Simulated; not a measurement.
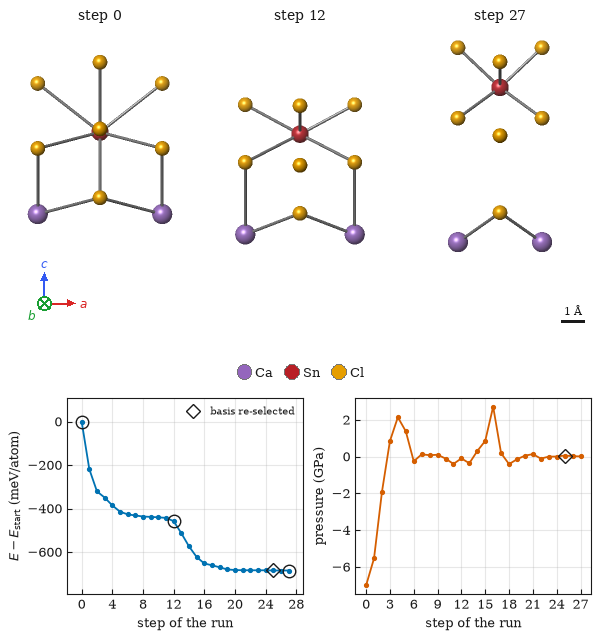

Frames of a relaxation of crystalline CaSnCl$_{6}$ (built on the LaYMg6-38 type type), marked on the history of the run. The picture is a ball-and-stick view of the atoms within 5.0 Å of the atom that moves most (axes of the conventional cell (2 times the calculation's cell)), seen along the b axis. Lengths and directions refer to the drawn axes.

Theory: DFT, PBEsol, plane waves, PAW.

Input
```yaml
crystal:
  lattice:
    - [5.45256357, 0.0, 0.0]
    - [0.0, 3.65758462, 5.93751147]
    - [0.0, -3.65758462, 5.93751147]
  atoms:
    - { symbol: Ca, position: [0.5, 0.599439, 0.599439] }
    - { symbol: Sn, position: [0.0, 0.901957, 0.901957] }
    - { symbol: Cl, position: [0.0, 0.934775, 0.384984] }
    - { symbol: Cl, position: [0.0, 0.384984, 0.934775] }
    - { symbol: Cl, position: [0.0, 0.413856, 0.413856] }
    - { symbol: Cl, position: [0.5, 0.570226, 0.113246] }
    - { symbol: Cl, position: [0.5, 0.113246, 0.570226] }
    - { symbol: Cl, position: [0.5, 0.081518, 0.081518] }
kpoints:
  mp_grid: { grid: [4, 4, 4] }
hamiltonian:
  xc: pbesol
scf:
  occupations: { method: fermi_dirac, width: 0.03 }
relax:
  f_tol: 0.01
  cell: {}
  max_steps: 120
```

Run as
```bash
dft run input.yaml --threads 4 --pin off --max-ram 4608MiB --backend cpu --events-out ev --progress --plain --runs-dir out
```

### What happens along the run?

The run was cut off at its time limit before the program reported convergence, but its last step already meets the force threshold: the largest component is 0.0068 eV/Å against 0.01 eV/Å. The pressure is within 0.01 GPa of its target. The energy falls by 685 meV per atom in 26 accepted moves (27 points after the start). Largest force component: 0.85 eV/Å at the start, 0.0068 eV/Å at the end. The pressure goes from −7.01 to 0.01 GPa. At 1 point the geometry stayed and the basis and grid were re-selected for the new cell (energy shift of 0.9 meV per atom at most each time). The atom that moves furthest relative to the cell is Sn2 (1.42 Å along +c). Largest moves by element: Sn 1.42 Å, Ca 1.36 Å, Cl 1.17 Å. Cell: a 5.453 → 3.685 Å (−32.4 %), b 7.315 → 8.332 Å (+13.9 %), c 11.875 → 13.215 Å (+11.3 %). Volume −14.3 %. Some distances before and after: Sn2–Cl3 3.508 → 5.724 Å, Ca1–Cl6 3.496 → 5.630 Å, Sn2–Cl5 3.660 → 4.670 Å, Sn2–Cl8 3.461 → 2.535 Å. The space group stays Amm2 (No. 38). The run took 5.7 min on 4 threads of Intel(R) Xeon(R) Processor @ 2.50GHz (Skylake/Cascade Lake), on a shared host, peak memory 0.65 GiB. Energy changes below include the shifts from bases selected anew. From step 0 to 12: Sn2 moves most (0.89 Å), volume −25.6 %, energy −458 meV per atom. From step 12 to 27: Cl atoms move most (0.61 Å), volume +15.1 %, energy −227 meV per atom.

```json
{"step": "0", "E − E(0), meV/atom": "0.00", "largest force component, eV/Å": "0.8525", "pressure, GPa": "-7.01", "volume, Å³/atom": "29.603", "note": ""}
{"step": "1", "E − E(0), meV/atom": "-219.06", "largest force component, eV/Å": "0.5799", "pressure, GPa": "-5.54", "volume, Å³/atom": "25.835", "note": ""}
{"step": "2", "E − E(0), meV/atom": "-321.28", "largest force component, eV/Å": "0.2383", "pressure, GPa": "-1.92", "volume, Å³/atom": "22.836", "note": ""}
{"step": "3", "E − E(0), meV/atom": "-349.60", "largest force component, eV/Å": "0.4346", "pressure, GPa": "0.84", "volume, Å³/atom": "21.370", "note": ""}
{"step": "4", "E − E(0), meV/atom": "-385.60", "largest force component, eV/Å": "0.5913", "pressure, GPa": "2.14", "volume, Å³/atom": "20.762", "note": ""}
{"step": "5", "E − E(0), meV/atom": "-414.33", "largest force component, eV/Å": "0.1914", "pressure, GPa": "1.37", "volume, Å³/atom": "21.120", "note": ""}
{"step": "6", "E − E(0), meV/atom": "-426.92", "largest force component, eV/Å": "0.1285", "pressure, GPa": "-0.26", "volume, Å³/atom": "22.046", "note": ""}
{"step": "7", "E − E(0), meV/atom": "-431.85", "largest force component, eV/Å": "0.1123", "pressure, GPa": "0.12", "volume, Å³/atom": "22.012", "note": ""}
{"step": "8", "E − E(0), meV/atom": "-436.73", "largest force component, eV/Å": "0.1520", "pressure, GPa": "0.07", "volume, Å³/atom": "22.054", "note": ""}
{"step": "9", "E − E(0), meV/atom": "-438.42", "largest force component, eV/Å": "0.0918", "pressure, GPa": "0.10", "volume, Å³/atom": "21.959", "note": ""}
{"step": "10", "E − E(0), meV/atom": "-440.54", "largest force component, eV/Å": "0.0444", "pressure, GPa": "-0.11", "volume, Å³/atom": "22.052", "note": ""}
{"step": "11", "E − E(0), meV/atom": "-442.95", "largest force component, eV/Å": "0.0687", "pressure, GPa": "-0.40", "volume, Å³/atom": "22.149", "note": ""}
{"step": "12", "E − E(0), meV/atom": "-457.99", "largest force component, eV/Å": "0.1785", "pressure, GPa": "-0.10", "volume, Å³/atom": "22.037", "note": ""}
{"step": "13", "E − E(0), meV/atom": "-513.12", "largest force component, eV/Å": "0.2738", "pressure, GPa": "-0.37", "volume, Å³/atom": "22.189", "note": ""}
{"step": "14", "E − E(0), meV/atom": "-573.67", "largest force component, eV/Å": "0.4593", "pressure, GPa": "0.30", "volume, Å³/atom": "22.072", "note": ""}
{"step": "15", "E − E(0), meV/atom": "-622.75", "largest force component, eV/Å": "0.8940", "pressure, GPa": "0.85", "volume, Å³/atom": "22.113", "note": ""}
{"step": "16", "E − E(0), meV/atom": "-652.79", "largest force component, eV/Å": "1.0697", "pressure, GPa": "2.71", "volume, Å³/atom": "22.210", "note": ""}
{"step": "17", "E − E(0), meV/atom": "-660.99", "largest force component, eV/Å": "0.9249", "pressure, GPa": "0.18", "volume, Å³/atom": "23.245", "note": ""}
{"step": "18", "E − E(0), meV/atom": "-670.28", "largest force component, eV/Å": "0.5115", "pressure, GPa": "-0.41", "volume, Å³/atom": "24.715", "note": ""}
{"step": "19", "E − E(0), meV/atom": "-680.17", "largest force component, eV/Å": "0.1314", "pressure, GPa": "-0.15", "volume, Å³/atom": "24.367", "note": ""}
{"step": "20", "E − E(0), meV/atom": "-682.83", "largest force component, eV/Å": "0.1607", "pressure, GPa": "0.05", "volume, Å³/atom": "24.578", "note": ""}
{"step": "21", "E − E(0), meV/atom": "-683.86", "largest force component, eV/Å": "0.0718", "pressure, GPa": "0.13", "volume, Å³/atom": "24.847", "note": ""}
{"step": "22", "E − E(0), meV/atom": "-684.03", "largest force component, eV/Å": "0.0516", "pressure, GPa": "-0.11", "volume, Å³/atom": "25.182", "note": ""}
{"step": "23", "E − E(0), meV/atom": "-684.11", "largest force component, eV/Å": "0.0145", "pressure, GPa": "-0.01", "volume, Å³/atom": "25.233", "note": ""}
{"step": "24", "E − E(0), meV/atom": "-684.13", "largest force component, eV/Å": "0.0027", "pressure, GPa": "0.00", "volume, Å³/atom": "25.194", "note": ""}
{"step": "25", "E − E(0), meV/atom": "-685.03", "largest force component, eV/Å": "0.0023", "pressure, GPa": "0.06", "volume, Å³/atom": "25.194", "note": "same geometry, new basis"}
{"step": "26", "E − E(0), meV/atom": "-685.05", "largest force component, eV/Å": "0.0178", "pressure, GPa": "0.02", "volume, Å³/atom": "25.307", "note": ""}
{"step": "27", "E − E(0), meV/atom": "-685.06", "largest force component, eV/Å": "0.0068", "pressure, GPa": "0.01", "volume, Å³/atom": "25.360", "note": ""}
```
